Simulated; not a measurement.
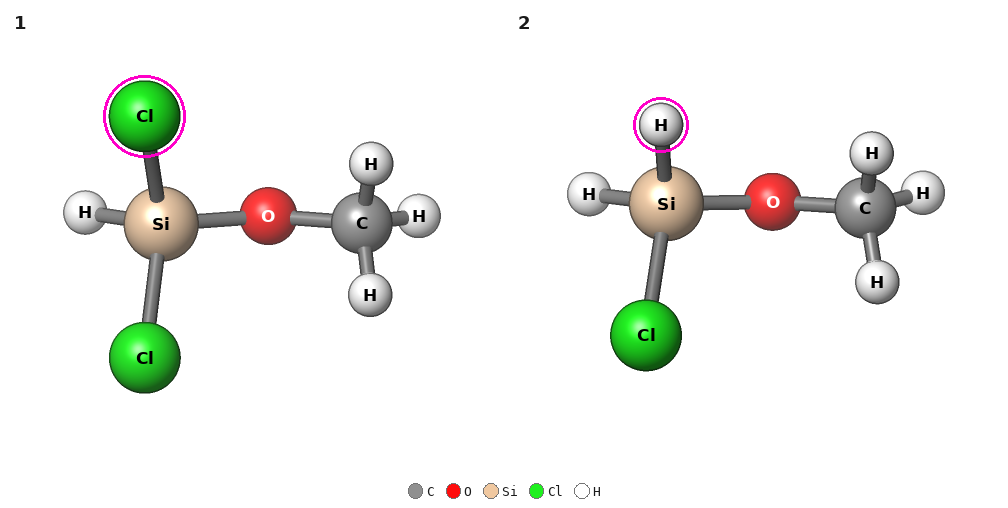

2 molecules with one skeleton, seen from the same side and at one scale; the atom that differs is circled. Each species is neutral and a spin singlet. Computed geometries: PBE0-D4/def2-TZVP optimisations, one conformation each. Properties computed with an electronic-structure code.

One atom differs, called X below: Cl in panel 1, H in panel 2. Their formulas are CH4Cl2OSi (`CO[SiH](Cl)Cl`), CH5ClOSi (`CO[SiH2]Cl`).

In which is the harmonic zero-point energy higher (PBE0-D4/def2-TZVP)?

In panel 2 (X = H).

In which is the dipole moment larger (PBE0-D4/def2-TZVP)?

In panel 2 (X = H).

Give the values. With PBE0-D4/def2-TZVP: length of X–Si (Å), angle X–Si–H (°), dipole moment (D), harmonic zero-point energy (kJ/mol). With PBE0-D4/def2-SVP: HOMO energy (Kohn–Sham orbital) (eV), HOMO–LUMO gap (eV).

```csv
quantity,1 (Cl),2 (H),2 − 1
length of X–Si (Å),2.044,1.483,−0.561
angle X–Si–H (°),109.9,113.2,+3.3
HOMO energy (Kohn–Sham orbital) (eV),−8.78,−8.54,+0.24
HOMO–LUMO gap (eV),9.88,9.56,−0.32
dipole moment (D),1.40,1.52,+0.12
harmonic zero-point energy (kJ/mol),145.4,161.7,+16.3
```

Wall-clock times with 9 atoms in the input: PBE0-D4/def2-SVP single point (2 runs), 1.1 s each; PBE0-D4/def2-TZVP relaxation (2 runs), 27 to 55 s each; PBE0-D4/def2-TZVP vibrational analysis (2 runs), 2 to 2.3 min each. They ran on 2 to 4 threads of Arm Neoverse V1 (where recorded). This isn't a like-for-like benchmark. Some hosts were shared, and the program was a development build.
